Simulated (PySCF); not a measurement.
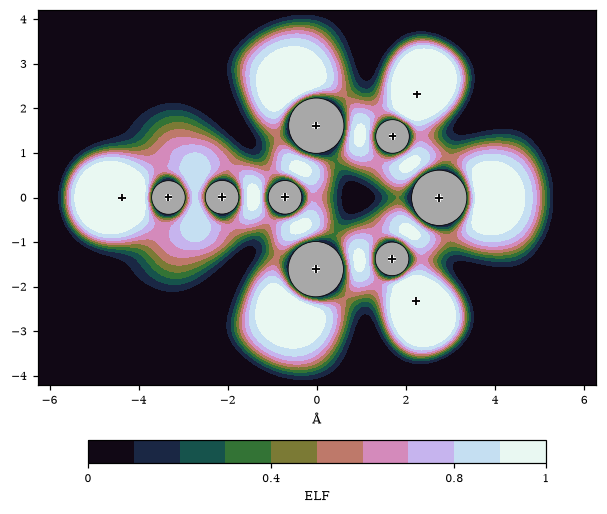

The ELF on a plane through atoms (crosses mark nuclei in the plane; grey discs cover the cores).

All numbers below come from PySCF, PBE0/pcSseg-1, SCF density, gas phase, non-relativistic.

Candidates:
A. C5H5N3 (SMILES C=Cc1cncnn1)
B. C4H8S (SMILES CSC1CC1)
C. C5H3P3 (SMILES C#Cc1pcpcp1)

> Which system is this?

Candidate C: C5H3P3 on the molecular plane, which holds C, P and H. C–C (1.20 Å): the ELF peaks at about 0.85 between the atoms: a multiple bond. C–P (1.73 Å): the ELF peaks at about 0.95 between the atoms, as expected for localised, covalent bonding.

Time and hardware: 3 timed runs behind this (PBE0/pcSseg-1 NMR shielding) took 13 to 26 s of wall time each, on one thread of Intel Xeon 6975P-C or Intel Xeon Platinum 8375C. Shared hosts.
